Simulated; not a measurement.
# Quasiparticle gap of Ge2MoN4 (MoSi2N4-type monolayer)

Wanted: the fundamental gap of Ge2MoN4 (MoSi2N4-type monolayer) with a many-body correction, and what it costs.

Calculated with an electronic-structure code; LDA, then G0W0 on it, plane waves, PAW.

### 1. The starting structure

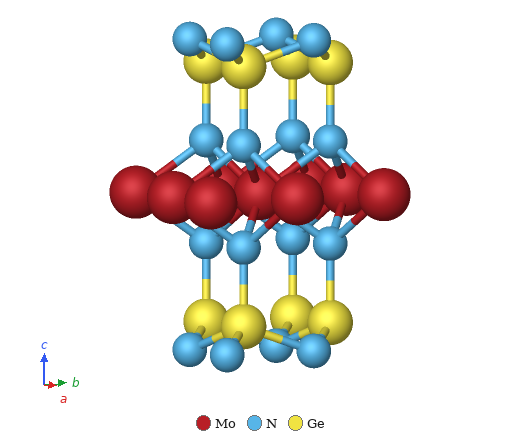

Start, viewed from the side, with the c axis up; molybdenum red, nitrogen blue, germanium yellow. 2×2×1 cells are drawn. Bonds to atoms that aren't drawn are left out. Some periodic images of atoms are drawn too.

The cell holds 7 atoms: 1 Mo, 4 N and 2 Ge. Its edges and angles: a = 2.974 Å, b = 2.974 Å, c = 37.700 Å, α = 90.0°, β = 90.0°, γ = 120.0°. Vacuum lies along c.

The structure was relaxed with LDA. The runs that relaxed it are not among those shown. The Coulomb interaction is cut off across the vacuum.

### 2. Bands along the symmetry lines

The cheap functional maps the bands first; the places of the edges decide which points the dearer methods must see.

This step: DFT, LDA, plane waves, PAW; PAW set soft_1.

input.yaml reads:

```yaml
crystal:
  lattice:
    - [2.9743497379, 0.0, 0.0]
    - [-1.4871748689, 2.5758624327, 0.0]
    - [0.0, 0.0, 37.7]
  atoms:
    - { symbol: Mo, position: [0.0, 0.0, 0.5] }
    - { symbol: "N", position: [0.3333333333, 0.6666666667, 0.5317146755] }
    - { symbol: "N", position: [0.3333333333, 0.6666666667, 0.4682853245] }
    - { symbol: Ge, position: [0.3333333333, 0.6666666667, 0.5806690192] }
    - { symbol: Ge, position: [0.3333333333, 0.6666666667, 0.4193309808] }
    - { symbol: "N", position: [0.6666666667, 0.3333333333, 0.5964224723] }
    - { symbol: "N", position: [0.6666666667, 0.3333333333, 0.4035775277] }
  periodic: [true, true, false]
kpoints:
  mp_grid: { grid: [9, 9, 1] }
  band_path:
    path:
      - [0, 0, 0]
      - [0.5, 0, 0]
      - [0.3333333333333, 0.3333333333333, 0]
      - [0, 0, 0]
    npoints: 10
hamiltonian:
  xc: lda
  pseudopotentials: { kind: paw, paw: { folder: soft_1 }, xc_functional: pbe }
scf:
  occupations: { method: fermi_dirac, width: 0.02 }
  n_extra_bands: 6
output:
  eigenvalues: true
  write_density: true
  write_potential: true
  elf: true
  volumetric_format: npy
```

Started as:

```console
dft run input.yaml --threads 4 --pin off --max-ram 17510MiB --backend cpu --events-out ev --progress --plain --runs-dir out
```

Numbers of over 12 decimals in the logs are rounded to 6 here.

The program printed:

```text
scf.n_extra_bands = 6 over 31 filled bands (N_el = 62.0): the run solves 37 bands
Engine: dft, aarch64-unknown-linux-gnu
Pseudopotentials: kind: paw
Pseudopotential: Mo, paw, valence charge 14, recommended cutoff 420 eV (normal), soft_1/Mo.paw
Pseudopotential: N, paw, valence charge 5, recommended cutoff 420 eV (normal), soft_1/N.paw
Pseudopotential: Ge, paw, valence charge 14, recommended cutoff 420 eV (normal), soft_1/Ge.paw
Functional definition: SPW92
  exchange = slater_x
  correlation = pw_c
Crystal: 7 atoms, lattice volume = 288.839 Å³
Basis set: ecut = 420 eV, 5513 PW (Γ)
Bands: 37, of which v1, the nominal top of the filled ones, is band 31 counted from 1 (30 counted from 0)
Symmetry: 12 space group operations
Space group: P-6m2 (ITA 187), of the structure as read, at distance tolerance 6.6e-5 Å
k-points: 12 of 81 (time reversal used)
Non-local potential: Mo, projectors of the file, l = 0: 3, l = 1: 2, l = 2: 2, l = 3: 1
Non-local potential: N, projectors of the file, l = 0: 2, l = 1: 2, l = 2: 1
Non-local potential: Ge, projectors of the file, l = 0: 2, l = 1: 2, l = 2: 3, l = 3: 1
PAW form: soft (Blöchl's): semilocal exchange-correlation on the pseudo side does not see the compensation charge
PAW frozen core: Mo, regenerated for the run's functional, and the local potential with it (the file was generated under x = pbe(κ = 0.804, μ = 0.219515), c = pbe(β = 0.066725))
PAW frozen core: N, regenerated for the run's functional, and the local potential with it (the file was generated under x = pbe(κ = 0.804, μ = 0.219515), c = pbe(β = 0.066725))
PAW frozen core: Ge, regenerated for the run's functional, and the local potential with it (the file was generated under x = pbe(κ = 0.804, μ = 0.219515), c = pbe(β = 0.066725))
PAW one-centre angular grid: Mo, 590 points (default); XC on 64 Gauss nodes
PAW one-centre angular grid: N, 110 points (default); XC on 64 Gauss nodes
PAW one-centre angular grid: Ge, 590 points (default); XC on 64 Gauss nodes
Initial density: superposition of atomic densities (neutral atoms: chi_scale 0, normalization atom)
Initial wavefunctions: pseudopotential atomic-orbital guess
Functional: x = slater, c = lda
SCF iter   1: F=—  HF=-14781.401486 eV  |F-HF|=—  |Δ(HF+E_count)|=         —  Δρ=9.97e-2  dr2=3.37e1  ethr=3.10e-3  ⟨swp⟩=13.2  Hψ=3016  notcnv=0
preconditioner: auto → Resta (q_TF=auto, 2.111 Å⁻¹)  ε∞=1.8  [insulator: Δε(μ)=1.239 eV  Ē_g=18.149 eV  σ=0.020 eV  W_gap=1.00  n_scr=24 (ndim 8)  ℏωp=16.1 eV  f_vac=0.716  D(μ)=0.00/eV (n_scr^D=0)  ε∞_Penn≈1.8  vacuum switching on, ρ_ref=2.4e-2 e/Å³]
SCF iter   2: F=—  HF=-14775.522619 eV  |F-HF|=—  |Δ(HF+E_count)|=    5.88e0  Δρ=6.89e-2  dr2=2.15e1  ethr=3.10e-3  ⟨swp⟩=5.7  Hψ=1529  notcnv=0  defer=23
preconditioner: auto → LDOS  [insulator: Δε(μ)=0.187 eV  Ē_g=16.779 eV  σ=0.020 eV  W_gap=0.83  n_scr=24 (ndim 8)  ℏωp=16.1 eV  f_vac=0.721  D(μ)=1.03/eV (n_scr^D=8)  ε∞_Penn≈1.9  β→1.0]
SCF iter   3: F=—  HF=-14772.586532 eV  |F-HF|=—  |Δ(HF+E_count)|=    2.94e0  Δρ=1.57e-2  dr2=7.32e-1  ethr=3.10e-3  ⟨swp⟩=4.8  Hψ=1260  notcnv=0  defer=17
SCF iter   4: F=—  HF=-14772.573494 eV  |F-HF|=—  |Δ(HF+E_count)|=   1.30e-2  Δρ=1.20e-2  dr2=8.74e-1  ethr=1.18e-3  ⟨swp⟩=4.7  Hψ=1152  notcnv=0  defer=17
SCF iter   5: F=—  HF=-14772.446066 eV  |F-HF|=—  |Δ(HF+E_count)|=   1.27e-1  Δρ=4.82e-3  dr2=2.36e-1  ethr=1.18e-3  ⟨swp⟩=4.8  Hψ=916  notcnv=0  defer=18
SCF iter   6: F=—  HF=-14772.411682 eV  |F-HF|=—  |Δ(HF+E_count)|=   3.44e-2  Δρ=1.75e-3  dr2=3.29e-2  ethr=3.81e-4  ⟨swp⟩=3.8  Hψ=785  notcnv=0  defer=19
SCF iter   7: F=—  HF=-14772.407780 eV  |F-HF|=—  |Δ(HF+E_count)|=   3.90e-3  Δρ=4.73e-4  dr2=6.63e-4  ethr=5.30e-5  ⟨swp⟩=4.8  Hψ=940  notcnv=0  defer=19
SCF iter   8: F=—  HF=-14772.408015 eV  |F-HF|=—  |Δ(HF+E_count)|=   2.34e-4  Δρ=1.79e-4  dr2=1.05e-4  ethr=1.07e-6  ⟨swp⟩=3.6  Hψ=1091  notcnv=0  defer=19
SCF iter   9: F=—  HF=-14772.408004 eV  |F-HF|=—  |Δ(HF+E_count)|=   1.07e-5  Δρ=8.36e-5  dr2=2.84e-5  ethr=1.70e-7  ⟨swp⟩=3.8  Hψ=1102  notcnv=0  defer=19
SCF iter  10: F=—  HF=-14772.408143 eV  |F-HF|=—  |Δ(HF+E_count)|=   1.39e-4  Δρ=2.03e-5  dr2=1.89e-6  ethr=4.59e-8  ⟨swp⟩=2.8  Hψ=893  notcnv=0  defer=19
SCF iter  11: F=-14772.408143 eV  HF=-14772.408143 eV  |F-HF|=3.61e-8  |Δ(HF+E_count)|=   1.08e-7  Δρ=4.99e-6  dr2=7.16e-8  ethr=1.61e-10  ⟨swp⟩=16.8  Hψ=2888  notcnv=0
SCF 1 converged in 11 iterations: F = -14772.408143 eV  dr2 = 7.16e-8
  greatest PAW one-centre occupation: 0.999 electrons in one spin orbital (limit 2), on the Ge atom at site 4 (counted from 0), in its partial waves of l = 2
NSCF: frozen V_eff on 31 k-points
WARN: The output density's exchange-correlation potential varies sharply where the density is thin. Do not read a vacuum level from v_tot or v_xc, or from such a field of the output density. On a cell that repeats whose density bears no net charge and no dipole along the vacuum's axis use v_es (v_loc + v_h of the components); under efield.dipole_correction with no amplitude use v_es + v_field, which holds any externa [...]
SCF converged after 11 iterations
Free energy (F): -14772.408143 eV
Harris-Foulkes:  -14772.408143 eV  (|F-HF|=3.61e-8)
Internal energy: -14772.408143 eV  (E = F + TS)
E sigma→0 (E₀):  -14772.408143 eV
Fermi energy:    -5.206498 eV
--- Per-component energies (eV) ---
  E_band       = -1456.204482
  E_kinetic    = 1126.408261
  E_local      = -297718.050107  (includes V_loc(G=0)·N_el)
  E_nonlocal   = 750.889148
  E_hartree    = 147945.856631
  E_xc         = -552.337600
  E_vxc        = -649.525221  (∫ρ·V_xc dr)
  E_paw        = -7455.474978  (= ΣΔE_a)
  E_vpaw       = -857.659868  (= ΣTr[D̂ρ^β])
  E_aug_tail   = 0.003548  (compensation charges beyond the density's cutoff)
  E_ewald      = 141125.687310
  E_core_change = 4.609645  (= ΣΔE_core)
  E_smearing   = -0.000000  (= −TS)
  E_closure    = 0.000000  (closes the sum)
  Σ components = -14772.408143   (vs F -14772.408143, Δ=0.00e0)
--- Band table (eV; the first three rows and the last of 12) ---
  k-point 0: bands = [... 27 lower, -8.5023, -8.5023, -7.7114, -5.7120, -3.3876, -3.3225, -2.9656, -2.9656, ... 2 higher]
  k-point 1: bands = [... 27 lower, -8.8115, -8.7065, -7.5370, -5.8225, -3.6103, -3.2837, -2.9674, -2.6342, ... 2 higher]
  k-point 2: bands = [... 27 lower, -9.1534, -9.0869, -7.7108, -6.5961, -3.4042, -3.1203, -3.0142, -1.9072, ... 2 higher]
  k-point 11: bands = [... 27 lower, -8.6922, -8.3733, -8.1519, -6.4251, -4.6876, -2.3215, -1.5596, -0.9734, ... 2 higher]
```

The job ended after 19 s (4 threads of Arm Neoverse N1, shared host; peak memory 0.68 GiB).

The column dr2 measures how far the density is from self-consistency, as an energy; F and HF (Harris–Foulkes) agree once it is small.

Numbers from this step:

```
filled bands                    : 31
gap                             : 1.010 eV
valence top at                  : k = (0.050, 0.000, 0.000)
conduction bottom at            : K
least direct gap                : 1.738 eV
cell height                     : 37.70 Å
thickness between outer atoms   : 7.270 Å
ionisation potential (top face) : 5.697 eV
electron affinity (top face)    : 4.687 eV
```

The gap is indirect, with the least direct gap 0.73 eV higher.

Electronic bands along the path, in eV, zero at the top of the highest nominally filled band:

```csv
point,band 28,band 29,band 30,band 31,band 32,band 33,band 34,band 35
Γ,-2.81,-2.81,-2.01,-0.01,2.31,2.37,2.73,2.73
M,-2.93,-2.38,-2.05,-1.12,2.33,2.53,2.58,2.95
K,-2.99,-2.68,-2.45,-0.73,1.01,3.38,4.14,4.72
Γ,-2.81,-2.81,-2.01,-0.01,2.31,2.37,2.73,2.73
```

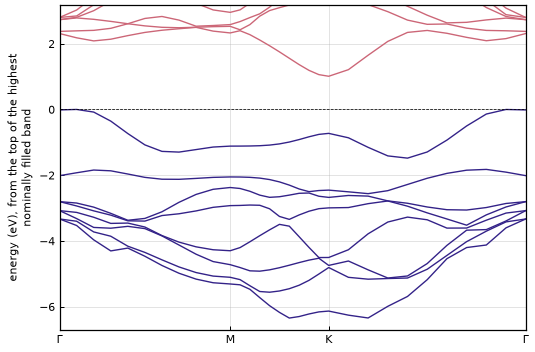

Electronic bands along the path; lines of filled and empty bands in two colours.

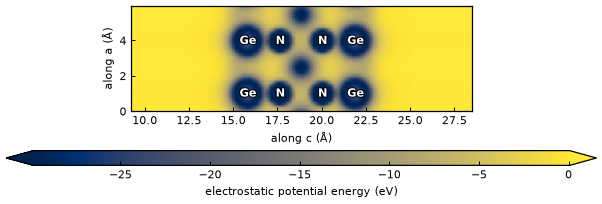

Electrostatic potential energy in the ca plane at fractional y = 0.667, with atoms of N and Ge within 0.2 Å of it. With pseudopotentials it is smooth inside the atoms' cores, unlike the true potential. The far vacuum is left out of the map.

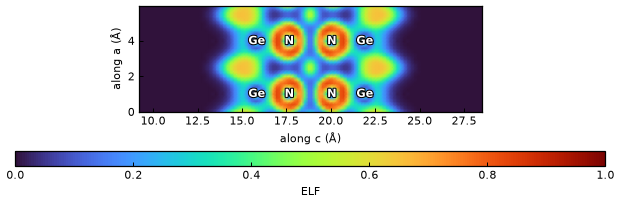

ELF in the ca plane at fractional y = 0.667, with atoms of N and Ge within 0.2 Å of it. It is the smooth field of the valence electrons, not physical close to the nuclei. The far vacuum is left out of the map.

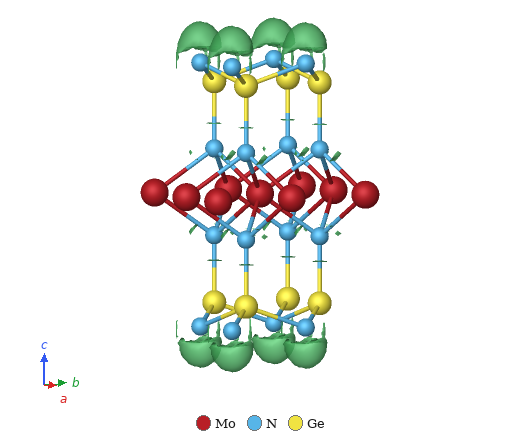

Surface of ELF = 0.83. 2×2×1 cells are drawn. Bonds to atoms that aren't drawn are left out.

### 3. One-shot GW

Now the one-shot GW correction: screening in the RPA, then the self-energy of the levels asked for. This step takes PAW set soft_1 files.

This step: G0W0 on LDA, plane waves, PAW; PAW set soft_1.

input.yaml, the sections that differ from step 2:

```yaml
kpoints:
  mp_grid: { grid: [6, 6, 1] }
scf:
  occupations: { method: fixed }
  convergence: { dr2_threshold: 1.0e-10 }
gw:
  n_empty_bands: 343
  ecut_chi: 65.0
  qp_bands: [v2, c2]
  qp_kpoints: band_edges
  screening: { model: contour_deformation }
# crystal, hamiltonian: as in step 2
# output: removed
```

The program printed:

```text
[...]
Crystal: 7 atoms, lattice volume = 288.839 Å³
Basis set: ecut = 420 eV, 5513 PW (Γ)
Bands: 38, of which v1, the nominal top of the filled ones, is band 31 counted from 1 (30 counted from 0)
Symmetry: 12 space group operations
[...]
k-points: 7 of 36 (time reversal used)
[...]
SCF iter   1: F=—  HF=-14781.402690 eV  |F-HF|=—  |Δ(HF+E_count)|=         —  Δρ=9.99e-2  dr2=3.38e1  ethr=3.10e-3  ⟨swp⟩=7.1  Hψ=1374  notcnv=0  defer=32
[...]
SCF iter  14: F=-14772.405742 eV  HF=-14772.405742 eV  |F-HF|=5.46e-11  |Δ(HF+E_count)|=  1.82e-10  Δρ=1.14e-7  dr2=3.92e-11  ethr=1.00e-12  ⟨swp⟩=21.3  Hψ=1385  notcnv=0
SCF 1 converged in 14 iterations: F = -14772.405742 eV  dr2 = 3.92e-11
[...]
NSCF: frozen V_eff on 7 k-points
G₀W₀ screening: q 1/7
[... further progress lines ...]
SCF converged after 14 iterations
Free energy (F): -14772.405742 eV
[...]
Internal energy: -14772.405742 eV  (E = F + TS)
E sigma→0 (E₀):  -14772.405742 eV
Fermi energy:    -5.717444 eV
[...]
--- Band table (eV; the first three rows and the last of 7) ---
  k-point 0: bands = [... 27 lower, -8.5054, -8.5054, -7.7135, -5.7174, -3.3894, -3.3231, -2.9721, -2.9721, ... 3 higher]
  k-point 1: bands = [... 27 lower, -8.9657, -8.9347, -7.5948, -6.1804, -3.5281, -3.1949, -3.0458, -2.2966, ... 3 higher]
  k-point 2: bands = [... 27 lower, -8.8914, -8.6200, -7.8289, -7.0097, -3.2603, -3.2141, -2.9301, -2.0709, ... 3 higher]
  k-point 6: bands = [... 27 lower, -8.6975, -8.3736, -8.1527, -6.4291, -4.6961, -2.3247, -1.5658, -0.9788, ... 3 higher]
--- G₀W₀: contour deformation, 7 samples at zero and on the imaginary axis and 2 off it, 36 q-points, 343 empty bands' worth ---
  eigenvalues of the whole cell's RPA ε∞ on this k-mesh (on a slab, of 1 + 4πα/V) = 1.2126, 3.5791, 3.5791; static W/v taken at q = 0 is 0.453069
  gw.qp_kpoints: band_edges: 6 of 7 stored k-points solved, in 1 pass; an edge of the gap read off the rows below is read off those points alone
    valence top: of the k-points left out ik 4 came nearest to being solved in a further pass, in band 31 (counted from 1, as in the quasiparticle table): it holds the edge there only if its correction is more favourable than any solved in that band by at least 1.280 eV; those differ by 0.232 eV
    conduction bottom: of the k-points left out ik 4 came nearest to being solved in a further pass, in band 32 (counted from 1, as in the quasiparticle table): it holds the edge there only if its correction is more favourable than any solved in that band by at least 1.270 eV; those differ by 0.239 eV
    ik  band        ε_KS         Σx   Σc(E_QP)       V_xc       Z   E_QP_lin       E_QP  E_QP is
     0    30     -7.7135   -21.3736     3.2039   -18.0931  0.7529    -7.7900    -7.7900  root
     0    31     -5.7174   -20.1943     0.7230   -19.9092  0.7503    -5.2825    -5.2795  root
     0    32     -3.3894   -12.9103    -3.9061   -18.0437  0.7672    -2.1053    -2.1622  root
     0    33     -3.3231   -12.3810    -4.0419   -17.7138  0.7746    -1.9650    -2.0322  root
     1    30     -7.5948   -21.9496     3.2973   -18.6341  0.7453    -7.6130    -7.6129  root
     1    31     -6.1804   -20.8403     1.3005   -19.8725  0.7417    -5.8499    -5.8478  root
     1    32     -3.5281   -13.7565    -3.9548   -18.8734  0.7558    -2.3149    -2.3661  root
     1    33     -3.1949   -13.8599    -4.6566   -19.7115  0.7524    -1.9421    -1.9999  root
     2    30     -7.8289   -21.8273     3.5065   -18.2067  0.7385    -7.9434    -7.9430  root
     2    31     -7.0097   -20.1803     1.5603   -18.8530  0.7354    -6.7780    -6.7767  root
     2    32     -3.2603   -15.1646    -4.2156   -20.5400  0.7392    -2.0387    -2.1005  root
     2    33     -3.2141   -16.2245    -4.5388   -21.9682  0.7321    -1.9445    -2.0092  root
     3    30     -7.7526   -21.7986     3.6608   -17.9664  0.7380    -7.9249    -7.9241  root
     3    31     -6.8183   -20.0094     1.5179   -18.6970  0.7431    -6.6139    -6.6128  root
     3    32     -3.3715   -10.3264    -4.3186   -15.6330  0.7817    -2.3479    -2.3835  root
     3    33     -3.1722   -16.9191    -4.8737   -23.0257  0.7278    -1.8684    -1.9394  root
     5    30     -7.9483   -21.8628     3.6560   -18.0444  0.7368    -8.1113    -8.1106  root
     5    31     -6.9367   -20.5628     1.3757   -19.5069  0.7375    -6.6189    -6.6169  root
     5    32     -3.7466   -16.9133    -3.9642   -22.0514  0.7314    -2.5178    -2.5727  root
     5    33     -2.6814   -16.1807    -4.9557   -22.3492  0.7245    -1.3930    -1.4687  root
     6    30     -8.1527   -21.3876     3.6389   -17.4428  0.7316    -8.4600    -8.4586  root
     6    31     -6.4291   -20.6598     0.8650   -20.2328  0.7449    -5.9944    -5.9912  root
     6    32     -4.6961   -17.0088    -3.1973   -21.3226  0.7395    -3.5444    -3.5797  root
     6    33     -2.3247   -15.6733    -5.0862   -21.9760  0.7262    -1.0280    -1.1083  root
```

Run time: 5.8 min. Hardware: 4 threads; peak memory 3.1 GiB; 22 min of CPU time.

Numbers from this step:

* bands summed: 374
* plane waves in the screening matrix: 283
* q-points in the mesh: 36
* G0W0 gap on the mesh: 1.700 eV
* k of the valence top: 0, 0, 0
* k of the conduction bottom: 0.3333, 0.3333, 0
* starting gap on the mesh: 1.021 eV
* Z at the valence top: 0.7503
* Z at the conduction bottom: 0.7395
* least direct G0W0 gap on the computed points: 2.412 eV

The gap on the mesh goes from 1.02 eV to 1.70 eV, a correction of +0.68 eV. Between the two edge states, bare exchange in place of the xc potential would open the gap by 4.60 eV, and correlation takes back 3.92 eV.

Limits: finite bands, cutoff and mesh; coarse mesh for a sheet; no spin-orbit coupling. v1 is the top filled band, c1 the lowest empty one. The levels before and after the correction (eV, zero at the valence-band top of each column):

|  | conduction bottom | valence top |
| --- | --- | --- |
| Kohn-Sham | 1.02 | 0.00 |
| G0W0 | 1.70 | 0.00 |

```
                        level  occupation  energy (eV)
Kohn-Sham                Γ v2           2       -1.996
Kohn-Sham                Γ v1           2        0.000
Kohn-Sham                Γ c1           0        2.328
Kohn-Sham                Γ c2           0        2.394
Kohn-Sham  (0.333 0.333 0) v2           2       -2.435
Kohn-Sham  (0.333 0.333 0) v1           2       -0.712
Kohn-Sham  (0.333 0.333 0) c1           0        1.021
Kohn-Sham  (0.333 0.333 0) c2           0        3.393
     G0W0                Γ v2           2       -2.511
     G0W0                Γ v1           2        0.000
     G0W0                Γ c1           0        3.117
     G0W0                Γ c2           0        3.247
     G0W0  (0.333 0.333 0) v2           2       -3.179
     G0W0  (0.333 0.333 0) v1           2       -0.712
     G0W0  (0.333 0.333 0) c1           0        1.700
     G0W0  (0.333 0.333 0) c2           0        4.171
```

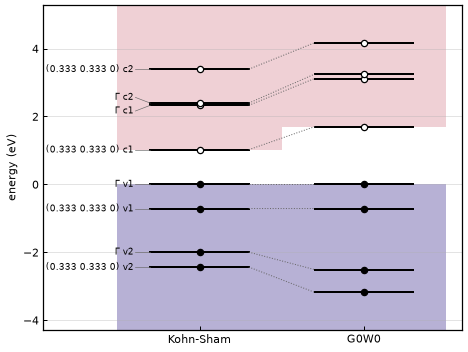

Levels before and after the correction. Shaded: valence and conduction bands. Filled marks are occupied levels, open marks empty ones.

[end of part 1 of 2]

[Paths, hosts, dates, memory and timing lines, banners, echoed tables and standing remarks are left out of the program output.]

[Logs are printed without paths, hosts, clocks, repeated set-up lines and the standing remarks that a program may print on its own settings, such as how far it seeks lower states.]

[Runs of the session that timed out or met a known fault of the program may be left out.]

[Cells called generated may have been cut or substituted from an entry of the Crystallography Open Database or the Materials Project.]

[Hosts, paths, dates, database ids (printed as entryN), source tags and the programs' standing remarks are cut or masked in the printed files.]
